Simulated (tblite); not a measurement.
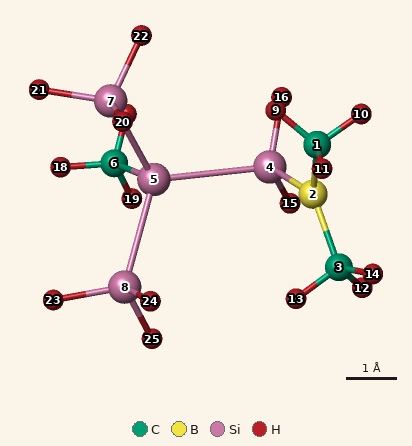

Figure 1. The input geometry (ball-and-stick view, seen at a tilt; atoms are numbered from 1 in the order of the input).

Frequency calculation, with input and output: C$_{3}$H$_{17}$BSi$_{4}$

C$_{3}$H$_{17}$BSi$_{4}$, SMILES CB(C)[SiH2][Si](C)([SiH3])[SiH3], computed with GFN2-xTB harmonic vibrations, gas phase (tblite 0.8.0).

It belongs to a series of runs on one base structure; here: H on Si replaced by BMe2.

### The input
```
{"job": {"kind": "ir", "xc": "GFN2-xTB", "basis": "xTB"}, "charge": 0, "multiplicity": 1}
C     -2.548434    -1.226332     0.906661
B     -2.140097    -0.144179    -0.164594
C     -2.864935     1.255098    -0.152755
Si    -0.658025    -0.491814    -1.382108
Si     1.369305    -0.022200    -0.243460
C      2.779510    -0.149992    -1.541010
Si     1.815213    -1.608150     1.415074
Si     1.424731     2.153068     0.608310
H     -1.711033    -1.833234     1.249997
H     -3.249336    -1.924451     0.443737
H     -3.053928    -0.821117     1.782393
H     -3.018255     1.677546    -1.144907
H     -2.216484     1.960602     0.372977
H     -3.820752     1.265738     0.369469
H     -0.672586     0.278072    -2.643648
H     -0.565345    -1.885107    -1.867377
H      2.805267    -1.136925    -1.994062
H      3.756510     0.034473    -1.101562
H      2.639705     0.570634    -2.341801
H      1.032034    -1.311708     2.620270
H      3.212495    -1.682249     1.852436
H      1.448731    -2.974037     1.024497
H      2.697560     2.554432     1.214445
H      0.414205     2.295712     1.664591
H      1.113010     3.190263    -0.381053
```

The first line tells a small driver script what to run in tblite; the rest is the geometry in Å.

Run on 1 CPU thread, shared host.

Launched with:
```bash
OMP_NUM_THREADS=1 python <driver script> task.json out
```

### Log
```
mode    cm-1     km/mol
  1      11.3      0.17
  2      29.6      0.04
  3      43.1      0.06
  4      47.0      1.61
  5      63.5      0.32
  6      65.3      0.04
  7      81.4      1.29
  8      87.0      1.97
  9      90.8      1.70
 10     120.9      2.21
 11     135.6      0.74
 12     137.6      9.21
 13     143.0      8.13
 14     186.7      2.40
 15     277.3      2.48
 16     307.4      0.69
 17     327.9      2.29
 18     376.0      7.90
 19     381.3      3.60
 20     386.5     13.45
 21     396.3      1.51
 22     419.3     26.05
 23     460.1      0.04
 24     471.9      0.32
 25     545.5     13.89
 26     551.0      6.17
 27     590.9    274.58
 28     687.5     13.48
 29     704.0     18.60
 30     752.8   1060.33
 31     783.6    316.53
 32     801.6    154.19
 33     803.6     26.94
 34     819.5     34.02
 35     823.0    119.49
 36     828.0    123.56
 37     830.1     90.87
 38     836.1    121.50
 39     845.9     25.72
 40     859.9    330.00
 41     878.0      7.71
 42    1112.6    125.33
 43    1120.9     77.40
 44    1367.8      3.05
 45    1385.6     42.55
 46    1391.5     15.88
 47    1480.5      1.61
 48    1484.2      2.57
 49    1496.2      0.33
 50    1497.7      1.32
 51    1498.8      0.13
 52    1502.3      1.18
 53    2113.5    355.49
 54    2123.4    183.29
 55    2191.6    122.95
 56    2208.0    424.49
 57    2210.0    274.78
 58    2212.0    306.13
 59    2221.1    175.34
 60    2225.4    488.38
 61    2970.6     17.22
 62    2979.2     22.29
 63    3004.8     27.40
 64    3010.6     40.86
 65    3014.8     35.52
 66    3018.0     20.08
 67    3019.6     24.80
 68    3029.1     30.28
 69    3033.6      8.97
```

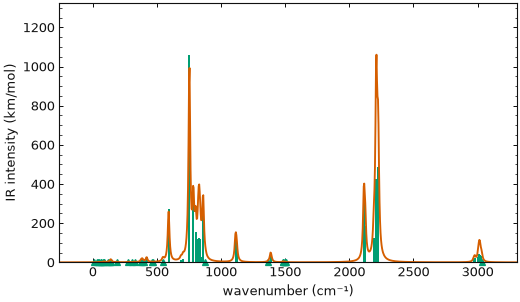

Figure 2. Harmonic infrared spectrum, unscaled: sticks (degenerate modes added up, dark ones marked on the axis) with a Lorentzian envelope of 16 cm⁻¹ full width, scaled to the tallest stick. 69 modes from 11 to 3034 cm⁻¹, none imaginary. The strongest line is at 753 cm⁻¹ (1060 km/mol).

### Summary

- outcome: converged
- total energy: −630.4691 eV
- zero-point energy: 111.3790 kcal/mol
- wall time: 2 s
- peak memory: 0.18 GiB

Hardware used: one thread of Arm Neoverse V1. The machine was shared with other jobs.
